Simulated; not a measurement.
Molecular dynamics of RaNi₂Si₂ (part 1 of 3)

System: RaNi₂Si₂ (I4/mmm, 20 atoms in the cell).
Method: DFT PBE, scalar-relativistic, plane waves, PAW.

The structure was built on a prototype by a generator; it need not be a known phase. The run did not end well. It belongs to a series of runs on one base structure; here: molecular dynamics, NVT, Nosé–Hoover thermostat, 300 K. Figures and captions count atoms from 1; the log counts them from 0 in places.

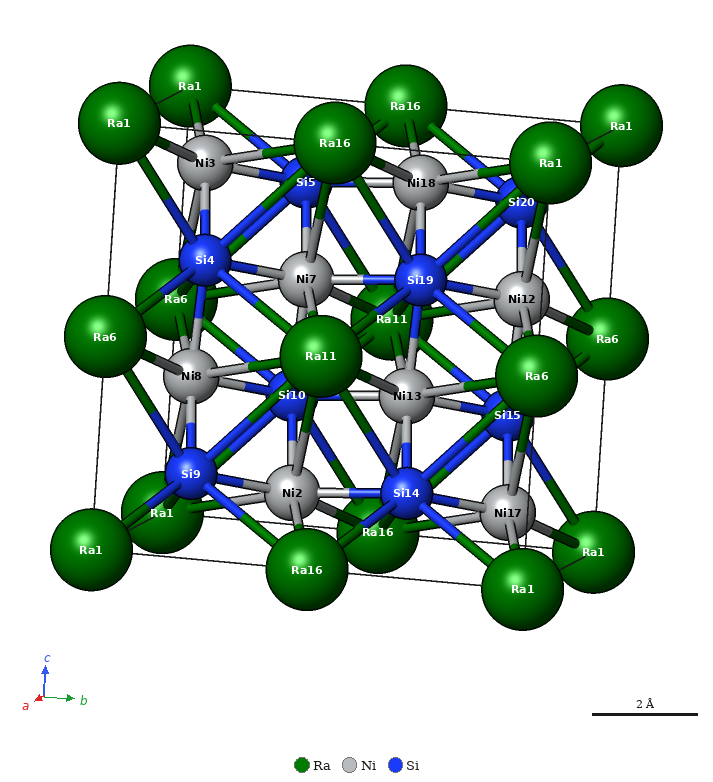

The input geometry (ball-and-stick view of the reduced cell, seen slightly off an axis; atoms are numbered from 1 in the order of the input).

Input file
```yaml
crystal:
  lattice:
    - [-4.1706973254, 4.1706973254, 11.9007911141]
    - [2.0853486627, -2.0853486627, 5.950395557]
    - [4.1706973254, 4.1706973254, -11.9007911141]
  atoms:
    - { symbol: Ra, position: [0.0, 1.0, 0.0] }
    - { symbol: Ni, position: [0.375, 0.25, 0.25], spin: 0.05 }
    - { symbol: Ni, position: [0.125, 0.75, 0.25], spin: 0.05 }
    - { symbol: Si, position: [0.1640715557, 0.3281431113, 0.5] }
    - { symbol: Si, position: [0.3359284443, 0.6718568887, 0.5] }
    - { symbol: Ra, position: [0.0, 1.0, 0.5] }
    - { symbol: Ni, position: [0.375, 0.25, 0.75], spin: 0.05 }
    - { symbol: Ni, position: [0.125, 0.75, 0.75], spin: 0.05 }
    - { symbol: Si, position: [0.1640715557, 0.3281431113, 1.0] }
    - { symbol: Si, position: [0.3359284443, 0.6718568887, 1.0] }
    - { symbol: Ra, position: [0.5, 1.0, 0.0] }
    - { symbol: Ni, position: [0.875, 0.25, 0.25], spin: 0.05 }
    - { symbol: Ni, position: [0.625, 0.75, 0.25], spin: 0.05 }
    - { symbol: Si, position: [0.6640715557, 0.3281431113, 0.5] }
    - { symbol: Si, position: [0.8359284443, 0.6718568887, 0.5] }
    - { symbol: Ra, position: [0.5, 1.0, 0.5] }
    - { symbol: Ni, position: [0.875, 0.25, 0.75], spin: 0.05 }
    - { symbol: Ni, position: [0.625, 0.75, 0.75], spin: 0.05 }
    - { symbol: Si, position: [0.6640715557, 0.3281431113, 1.0] }
    - { symbol: Si, position: [0.8359284443, 0.6718568887, 1.0] }
basis:
  ecutwfc: 600
  ecutrho_ratio: 5
kpoints:
  mp_grid: { grid: [4, 4, 4] }
hamiltonian:
  xc: pbe
scf:
  occupations: { method: gaussian, width: 0.05 }
  lower_state_search: "off"
output:
  forces: true
  stress: true
  eigenvalues: true
  populations: true
magnetization:
  spin_polarized: true
md:
  timestep: 2.0
  n_steps: 20
  ensemble: nvt_nose_hoover
  temperature: 300
  initial_velocities: maxwell_boltzmann
  seed: 352486
  masses: [{ species: Ra, mass: 226.0 }]
```

Run on 8 threads of Arm Neoverse V2, 24 GiB of memory available, shared host.

Launch command:
```bash
dft run input.yaml --threads 8 --pin off --max-ram 12288MiB --backend cpu --events-out ev --progress --plain --runs-dir out
```

The program's output
```
Warning: md: disabling space-group detection — thermal motion breaks the input geometry's symmetry, so no spatial operation reduces the k-mesh or symmetrises the density; time reversal is kept, so that k and −k are solved as one point where they differ and the mesh holds both, and exact exchange and, on two spinor components, a DFT+U term hold to it where the run has them: on two components no moment then forms, and a state that bears one, which a typed moment (crystal.atoms[].spin; refused beside efield: under a hybrid functional) reaches, can lie lower, under hf by electronvolts; crystal.symmetry.detect: false (a key that needs symmetry detection or time reversal refuses this as the deck is read) with time_reversal: false beside it drops time reversal too
Warning: output.stress: scf.convergence.dr2_threshold = 1e-7 eV (the SCF's general default) is looser than the 2e-9 eV advised for a printed stress (1e-10 eV for each atom of the cell: 20). What an SCF threshold leaves in a stress goes as its square root, and in the free energy as the threshold itself, and one threshold admits the most on a small cell: of the crystals measured, under no hybrid functional and no lock of the moments, on runs that ended without the residual-converged pass, on stresses that held no estimate of that error, the worst erred by over 100 MPa in a component at 1e-7 eV an atom and by under 5 at 1e-10. Set scf.convergence.dr2_threshold to 2e-9 eV or tighter. The threshold is an SCF's pass mark: one that does not reach it within its budget of iterations ends unconverged, or closes short of it on a stop that the run arms, and scf.convergence.dr2_threshold's page says what that costs each kind of run
basis.fft_grid_basis auto: the FFT boxes are laid along the combinations [[1, 0, 1], [0, 1, 0], [0, 2, 1]] of the cell's own vectors, 8.341, 6.641 and 8.341 Å long. The dense box has 75×60×75 points. Along the cell's own vectors, as sized, it would have 120×60×120, 2.56 times as many. Of the 16 symmetry operations that the crystal satisfies within crystal.symmetry.tolerance (time reversal apart; of a slab, those that keep its plane) the dense box along the cell's own vectors carries 16, and the one as laid loses 12 of those. basis.fft_grid_basis: typed keeps the cell's own vectors: state it where this run's energies or levels are differenced outside the engine with another run's, or held beside a run that keeps those vectors.
Engine: dft, aarch64-unknown-linux-gnu
Pseudopotentials: kind: paw
Pseudopotential: Ra, paw, valence charge 20, recommended cutoff 540 eV (normal), Ra.paw
Pseudopotential: Ni, paw, valence charge 18, recommended cutoff 420 eV (normal), Ni.paw
Pseudopotential: Si, paw, valence charge 4, recommended cutoff 420 eV (normal), Si.paw
Functional definition: PBE
  parameter kappa = 0.804
  parameter beta = 0.06672455060314922
  exchange = pbe_x(kappa = kappa, mu = beta*pi^2/3)
  correlation = pbe_c(beta = beta)
Crystal: 20 atoms, lattice volume = 414.022 Å³
Basis set: ecut = 600 eV, 13859 PW (Γ), FFT grids on a1+a3, a2, 2a2+a3, exchange–correlation on 150×120×150 points (8 copies of the dense FFT grid, shifted against one another)
Bands: 154, of which v1, the nominal top of the filled ones, is band 128 counted from 1 (127 counted from 0)
Symmetry: 1 space group operations
k-points: 36 of 64 (time reversal used)
Non-local potential: Ra, projectors of the file, l = 0: 3, l = 1: 3, l = 2: 3, l = 3: 3
Non-local potential: Ni, projectors of the file, l = 0: 3, l = 1: 2, l = 2: 3, l = 3: 1
Non-local potential: Si, projectors of the file, l = 0: 2, l = 1: 2, l = 2: 2
PAW form: soft (Blöchl's): semilocal exchange-correlation on the pseudo side does not see the compensation charge
PAW one-centre angular grid: Ra, 590 points (default); XC on 64 Gauss nodes
PAW one-centre angular grid: Ni, 590 points (default); XC on 64 Gauss nodes
PAW one-centre angular grid: Si, 110 points (default); XC on 64 Gauss nodes
Initial density: superposition of atomic densities (chi_scale 0.1, normalization cell, long waves kept (reshape's long-wave potential 0.01 eV rms))
Starting moments: Σ|m| = 0.4 μB on 8 of 20 sites
Initial wavefunctions: pseudopotential atomic-orbital guess
Functional: x = pbe(κ = 0.804, μ = 0.2195149727645171), c = pbe(β = 0.06672455060314922)
SCF iter   1: F=—  HF=-113251.546077 eV  |F-HF|=—  |Δ(HF+E_count)|=         —  Δρ=7.83e-2 (↑7.83e-2 ↓7.74e-2)  dr2=8.17e1  dr2_m=1.72e-3  M=0.318 μB ∫|m|=0.343 μB  β_m=0.30  ethr=3.10e-3  ⟨swp⟩=6.6  Hψ=45664  notcnv=0  defer=147
preconditioner: auto → Kerker (q_TF=auto, 2.518 Å⁻¹)  [metal: Δε(μ)=0.005 eV  Ē_g=6.932 eV  σ=0.050 eV  W_gap=0.06  n_scr=122 (ndim 8)  ℏωp=21.9 eV  f_vac=0.000  D(μ)=24.74/eV (n_scr^D=258)]
spin=Collinear: Kerker preconditioning applied to the charge; magnetization (m = ρ↑ − ρ↓) channel mixes plain (no charge-response kernel on spin).
SCF iter   2: F=—  HF=-113249.918238 eV  |F-HF|=—  |Δ(HF+E_count)|=    1.63e0  Δρ=6.24e-2 (↑5.80e-2 ↓6.24e-2)  dr2=4.18e1  dr2_m=2.06e-2  M=0.054 μB ∫|m|=0.093 μB  β_m=0.30  ethr=3.10e-3  ⟨swp⟩=4.2  Hψ=27454  notcnv=0  defer=1215
SCF iter   3: F=—  HF=-113245.296409 eV  |F-HF|=—  |Δ(HF+E_count)|=    4.62e0  Δρ=1.14e-2 (↑9.93e-3 ↓1.14e-2)  dr2=1.92e0  dr2_m=6.01e-3  M=0.113 μB ∫|m|=0.129 μB  β_m=0.30  ethr=3.10e-3  ⟨swp⟩=3.0  Hψ=20105  notcnv=0  defer=1330
SCF iter   4: F=—  HF=-113245.602686 eV  |F-HF|=—  |Δ(HF+E_count)|=   3.06e-1  Δρ=6.88e-3 (↑6.88e-3 ↓5.30e-3)  dr2=4.44e-1  dr2_m=3.35e-3  M=0.114 μB ∫|m|=0.122 μB  β_m=0.30  ethr=7.49e-4  ⟨swp⟩=3.1  Hψ=19706  notcnv=0  defer=1334
SCF iter   5: F=—  HF=-113245.486350 eV  |F-HF|=—  |Δ(HF+E_count)|=   1.16e-1  Δρ=6.86e-3 (↑5.02e-3 ↓6.86e-3)  dr2=5.05e-1  dr2_m=3.68e-3  M=0.065 μB ∫|m|=0.085 μB  β_m=0.30  ethr=1.73e-4  ⟨swp⟩=3.1  Hψ=24332  notcnv=0  defer=1334
SCF iter   6: F=—  HF=-113245.463836 eV  |F-HF|=—  |Δ(HF+E_count)|=   2.25e-2  Δρ=6.51e-3 (↑6.51e-3 ↓5.21e-3)  dr2=4.55e-1  dr2_m=1.69e-3  M=0.078 μB ∫|m|=0.086 μB  β_m=0.30  ethr=1.73e-4  ⟨swp⟩=3.1  Hψ=16731  notcnv=0  defer=1316
SCF iter   7: F=—  HF=-113245.451256 eV  |F-HF|=—  |Δ(HF+E_count)|=   1.26e-2  Δρ=5.05e-3 (↑5.05e-3 ↓3.92e-3)  dr2=2.68e-1  dr2_m=1.27e-3  M=0.065 μB ∫|m|=0.073 μB  β_m=0.30  ethr=1.73e-4  ⟨swp⟩=1.0  Hψ=10653  notcnv=0  defer=1316
SCF iter   8: F=—  HF=-113245.426981 eV  |F-HF|=—  |Δ(HF+E_count)|=   2.43e-2  Δρ=1.88e-3 (↑1.88e-3 ↓1.02e-3)  dr2=2.96e-2  dr2_m=1.03e-3  M=0.051 μB ∫|m|=0.061 μB  β_m=0.30  ethr=1.05e-4  ⟨swp⟩=2.0  Hψ=12716  notcnv=0  defer=1316
Mixer restart at iter 8: flushing history
spin-set hold released at iteration 8 (site moments contracting): the magnetisation degrees of freedom join the quasi-Newton model from the next iteration; the mixer history was flushed
SCF iter   9: F=—  HF=-113245.424653 eV  |F-HF|=—  |Δ(HF+E_count)|=   2.33e-3  Δρ=1.20e-3 (↑1.02e-3 ↓1.20e-3)  dr2=1.39e-2  dr2_m=7.76e-4  M=0.042 μB ∫|m|=0.051 μB  β_m=0.29  ethr=1.15e-5  ⟨swp⟩=2.0  Hψ=14128  notcnv=0  defer=1316
SCF iter  10: F=—  HF=-113245.423419 eV  |F-HF|=—  |Δ(HF+E_count)|=   1.23e-3  Δρ=1.03e-3 (↑1.03e-3 ↓7.75e-4)  dr2=9.93e-3  dr2_m=6.03e-4  M=0.038 μB ∫|m|=0.046 μB  β_m=0.28  ethr=5.45e-6  ⟨swp⟩=2.0  Hψ=15004  notcnv=0  defer=1316
SCF iter  11: F=—  HF=-113245.422548 eV  |F-HF|=—  |Δ(HF+E_count)|=   8.70e-4  Δρ=7.08e-4 (↑7.08e-4 ↓1.97e-4)  dr2=2.47e-3  dr2_m=3.60e-4  M=0.030 μB ∫|m|=0.036 μB  β_m=0.26  ethr=3.88e-6  ⟨swp⟩=2.0  Hψ=13590  notcnv=0  defer=1316
SCF iter  12: F=—  HF=-113245.422376 eV  |F-HF|=—  |Δ(HF+E_count)|=   1.73e-4  Δρ=3.78e-4 (↑1.07e-4 ↓3.78e-4)  dr2=3.45e-4  dr2_m=1.92e-4  M=0.021 μB ∫|m|=0.027 μB  β_m=0.54  ethr=9.66e-7  ⟨swp⟩=2.0  Hψ=17525  notcnv=0  defer=1316
SCF iter  13: F=—  HF=-113245.422903 eV  |F-HF|=—  |Δ(HF+E_count)|=   5.28e-4  Δρ=6.16e-4 (↑5.87e-4 ↓6.16e-4)  dr2=4.92e-3  dr2_m=4.42e-5  M=0.011 μB ∫|m|=0.013 μB  β_m=0.24  ethr=1.35e-7  ⟨swp⟩=2.0  Hψ=19012  notcnv=0  defer=1316  recentre
SCF iter  14: F=—  HF=-113245.422609 eV  |F-HF|=—  |Δ(HF+E_count)|=   2.95e-4  Δρ=1.26e-4 (↑1.26e-4 ↓1.22e-4)  dr2=3.66e-5  dr2_m=5.26e-5  M=0.011 μB ∫|m|=0.014 μB  β_m=0.59  ethr=1.35e-7  ⟨swp⟩=2.0  Hψ=18432  notcnv=0  defer=1316
SCF iter  15: F=—  HF=-113245.423119 eV  |F-HF|=—  |Δ(HF+E_count)|=   5.10e-4  Δρ=1.00e-4 (↑1.00e-4 ↓5.19e-5)  dr2=5.69e-5  dr2_m=2.63e-6  M=0.003 μB ∫|m|=0.004 μB  β_m=0.79  ethr=1.43e-8  ⟨swp⟩=2.0  Hψ=16323  notcnv=0  defer=1320
SCF iter  16: F=—  HF=-113245.423143 eV  |F-HF|=—  |Δ(HF+E_count)|=   2.42e-5  Δρ=1.28e-4 (↑1.28e-4 ↓1.28e-4)  dr2=2.17e-4  dr2_m=3.49e-8  M=0.000 μB ∫|m|=0.001 μB  β_m=0.47  ethr=1.43e-8  ⟨swp⟩=2.0  Hψ=18496  notcnv=0  defer=1320  recentre
SCF iter  17: F=—  HF=-113245.423129 eV  |F-HF|=—  |Δ(HF+E_count)|=   1.45e-5  Δρ=6.62e-6 (↑6.53e-6 ↓6.62e-6)  dr2=1.06e-6  dr2_m=6.45e-9  M=0.000 μB ∫|m|=0.000 μB  β_m=0.71  ethr=1.43e-8  ⟨swp⟩=2.0  Hψ=14059  notcnv=0  defer=1320
SCF iter  18: F=—  HF=-113245.423129 eV  |F-HF|=—  |Δ(HF+E_count)|=   1.77e-7  Δρ=1.69e-5 (↑1.69e-5 ↓1.69e-5)  dr2=4.10e-6  dr2_m=7.24e-10  M=0.000 μB ∫|m|=0.000 μB  β_m=0.71  ethr=4.15e-10  ⟨swp⟩=2.0  Hψ=16675  notcnv=0  defer=1320
SCF iter  19: F=—  HF=-113245.423129 eV  |F-HF|=—  |Δ(HF+E_count)|=   1.91e-7  Δρ=8.76e-6 (↑8.76e-6 ↓8.70e-6)  dr2=1.27e-6  dr2_m=4.81e-10  M=0.000 μB ∫|m|=0.000 μB  β_m=0.67  ethr=4.15e-10  ⟨swp⟩=2.0  Hψ=14134  notcnv=0  defer=1320
SCF iter  20: F=—  HF=-113245.423129 eV  |F-HF|=—  |Δ(HF+E_count)|=   3.43e-9  Δρ=9.62e-6 (↑9.62e-6 ↓9.57e-6)  dr2=1.38e-6  dr2_m=1.80e-10  M=-0.000 μB ∫|m|=0.000 μB  β_m=0.47  ethr=4.15e-10  ⟨swp⟩=2.0  Hψ=13149  notcnv=0  defer=1320
SCF iter  21: F=—  HF=-113245.423129 eV  |F-HF|=—  |Δ(HF+E_count)|=   7.02e-8  Δρ=4.76e-6 (↑4.65e-6 ↓4.76e-6)  dr2=3.13e-7  dr2_m=4.98e-10  M=-0.000 μB ∫|m|=0.000 μB  β_m=0.34  ethr=4.15e-10  ⟨swp⟩=2.0  Hψ=12188  notcnv=0  defer=1320
iter 22 did not close the SCF: its close was put off for a magnetic moment that had not settled (scf_convergence_deferred on its scf_iter line)
SCF iter  22: F=-113245.423129 eV  HF=-113245.423129 eV  |F-HF|=1.11e-8  |Δ(HF+E_count)|=   1.89e-8  Δρ=1.17e-6 (↑1.14e-6 ↓1.17e-6)  dr2=1.55e-8  dr2_m=5.86e-10  M=-0.000 μB ∫|m|=0.000 μB  β_m=0.48  ethr=3.91e-11  ⟨swp⟩=11.6  Hψ=63289  notcnv=0
iter 23 did not close the SCF: its close was put off for a magnetic moment that had not settled (scf_convergence_deferred on its scf_iter line)
SCF iter  23: F=-113245.423129 eV  HF=-113245.423129 eV  |F-HF|=1.49e-8  |Δ(HF+E_count)|=  7.86e-10  Δρ=1.19e-6 (↑1.19e-6 ↓9.19e-7)  dr2=1.52e-8  dr2_m=7.58e-10  M=-0.000 μB ∫|m|=0.000 μB  β_m=0.47  ethr=6.07e-12  ⟨swp⟩=2.0  Hψ=30109  notcnv=0
iter 24 did not close the SCF: its close was put off for a magnetic moment that had not settled (scf_convergence_deferred on its scf_iter line)
SCF iter  24: F=-113245.423129 eV  HF=-113245.423129 eV  |F-HF|=2.31e-8  |Δ(HF+E_count)|=  2.04e-10  Δρ=1.34e-6 (↑1.32e-6 ↓1.34e-6)  dr2=2.34e-8  dr2_m=5.98e-10  M=-0.000 μB ∫|m|=0.000 μB  β_m=0.37  ethr=5.96e-12  ⟨swp⟩=2.0  Hψ=29455  notcnv=0
iter 25 did not close the SCF: its close was put off for a magnetic moment that had not settled (scf_convergence_deferred on its scf_iter line)
SCF iter  25: F=-113245.423129 eV  HF=-113245.423129 eV  |F-HF|=6.93e-9  |Δ(HF+E_count)|=  9.90e-10  Δρ=8.68e-7 (↑7.29e-7 ↓8.68e-7)  dr2=7.27e-9  dr2_m=4.27e-10  M=-0.000 μB ∫|m|=0.000 μB  β_m=0.33  ethr=5.96e-12  ⟨swp⟩=2.0  Hψ=26571  notcnv=0
iter 26 did not close the SCF: its close was put off for a magnetic moment that had not settled (scf_convergence_deferred on its scf_iter line)
SCF iter  26: F=-113245.423129 eV  HF=-113245.423129 eV  |F-HF|=1.79e-9  |Δ(HF+E_count)|=  3.64e-10  Δρ=5.76e-7 (↑4.10e-7 ↓5.76e-7)  dr2=1.99e-9  dr2_m=3.92e-10  M=-0.000 μB ∫|m|=0.000 μB  β_m=0.32  ethr=2.84e-12  ⟨swp⟩=1.9  Hψ=25238  notcnv=0
SCF iter  27: F=-113245.423129 eV  HF=-113245.423129 eV  |F-HF|=2.79e-9  |Δ(HF+E_count)|=  1.31e-10  Δρ=6.29e-7 (↑6.29e-7 ↓3.95e-7)  dr2=2.80e-9  dr2_m=2.32e-10  M=-0.000 μB ∫|m|=0.000 μB  ethr=1.00e-12  ⟨swp⟩=1.1  Hψ=24589  notcnv=0
WARN: the starting moments were not kept: the SCF closed with an absolute magnetisation of 3.3e-5 μB, where they sum to 0.4 μB in size (8 sites). That is at most 0.1 of that sum. Measured as dr2_m measures the in/out step, that magnetisation stands 2.7e-10 eV from none, at or under the dr2_threshold of 1.0e-7 eV: it is no larger than a step whose dr2_m would equal this threshold. The system may hold no moment; this SCF shows only that its start led to no more than that. To try another start: raise the starting moments (crystal.atoms[].spin, magnetization.per_species, magnetization.initial_magnetization, or on a non-collinear deck that types none of these the spinor_matrix: blocks that start its atoms; where the total moment is fixed, keep their sum and leave initial_magnetization as it is; typed ones take the place of any that the run laid by itself, positive ones on a crystal's lanthanoids without a Hubbard term where scf.initial_density.shell_occupations: [] is typed) or, if the notice of its spin-set hold's release reads "site moments contracting" or "site moments show no strong build", lengthen the hold (scf.mixing.spin_hold: { on: { confirm: 4 } }). Each may lead to a state that holds a moment. A second SCF, from the converged charge density, with the starting moments and any scf.initial_density.shell_occupations laid on it anew, would have followed, and was not run: the deck does not ask for one (magnetization.retry_lost_moments is false, the default). To let it run, set magnetization.retry_lost_moments: true and run the deck again, where that key's refused combinations let it; where memory then withholds it, that run's warning says so.
SCF 1 converged in 27 iterations: F = -113245.423129 eV  dr2 = 2.80e-9
  greatest PAW one-centre occupation: 1.001 electrons in one spin orbital (limit 2), on the Ni atom at site 16 (counted from 0), in its partial waves of l = 1
md step     0: t =     0.00 fs  T =   300.0 K  F+E_penalty+E_count = -113245.42312865 eV  E_kin = 0.736782 eV  conserved = -113244.68634665 eV  P_inst = 0.2047 GPa  (27 SCF iters)
Initial density: handed on by an earlier stage of this run
Starting moments: Σ|m| = 0.4 μB on 8 of 20 sites; this step starts from the density that it was given
Initial wavefunctions: those handed on with the density
iter 1 solved again at ethr=1.80e-6 eV; its pass at ethr=3.10e-3 eV (dr2=4.60e-3 eV) is discarded
```

Run time: the run behind this (20 atoms in its input) was stopped at its time limit after 17 min of wall time on 8 threads of Arm Neoverse V2. The machine was shared, and the program was a development build.
